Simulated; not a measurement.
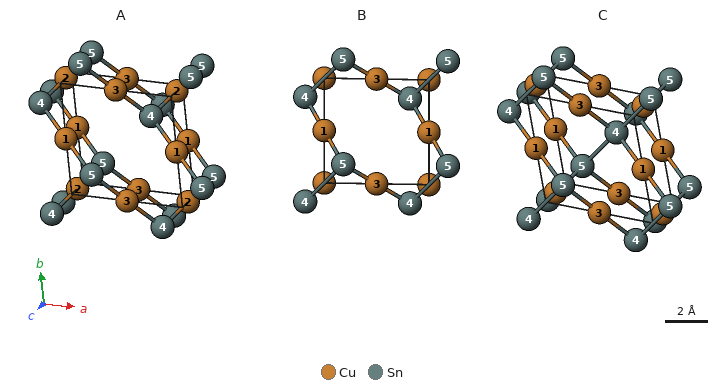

3 geometries from one relaxation of a crystal of Cu3Sn2 (a generated structure, set up in R-3m) (coarse preliminary run), in shuffled order. Style: ball-and-stick. Shown: the cell of the calculation, along the c axis.

All numbers below come from DFT PBE, scalar-relativistic, plane waves, PAW. (plane-wave cutoff 420 eV; k-point mesh 3 × 3 × 3; occupations gaussian; smearing width 0.1 eV; no spin polarisation; cell and atoms relaxed; force threshold 0.04 eV/Å; at most 70 steps)

> Order the frames from highest to lowest energy.

B, A, C. They are steps 0, 5, 15, at +1690 meV per atom, +232 meV per atom relative to the last. The largest moves relative to the cell, 0.39 Å, are those of Sn4 and Sn5. Sn4 goes along [−1 −1 −1]. Cu stays in place. The volume changes by −4.5 %, with a = b = c 5.013 → 5.325 Å (+6.2 %), α 90.9° → 108.5°, β 90.9° → 108.5°, γ 90.9° → 108.5°. Near-neighbour distances that change, for instance: Sn4–Sn5 5.445 → 2.777 Å, Cu1–Sn4 2.067 → 2.539 Å, Sn4–Sn5 (another image) 3.096 → 2.806 Å. New near contacts form: Sn4–Sn5 (5.45 → 2.78 Å). Bond angles that change, for instance: Cu1–Sn4–Sn5 86.5° → 79.3°, Cu1–Sn4–Cu2 119.6° → 116.6°. The space group stays R-3m (No. 166). The energy falls by 1690 meV per atom in 13 accepted moves (15 points after the start). The largest force component goes from 1.2 to 0.02 eV/Å. Pressure: 36.81 GPa at the start and −0.05 GPa at the end. At 2 points the geometry stayed and the basis and grid were re-selected for the new cell (energy shift of 35.0 meV per atom at most each time). Cost: 60 s on 1 thread of Arm Neoverse V1, on a shared host, peak memory 0.39 GiB.

Limits of the set-up: the k-point mesh may be coarse for a cell with partly filled bands.
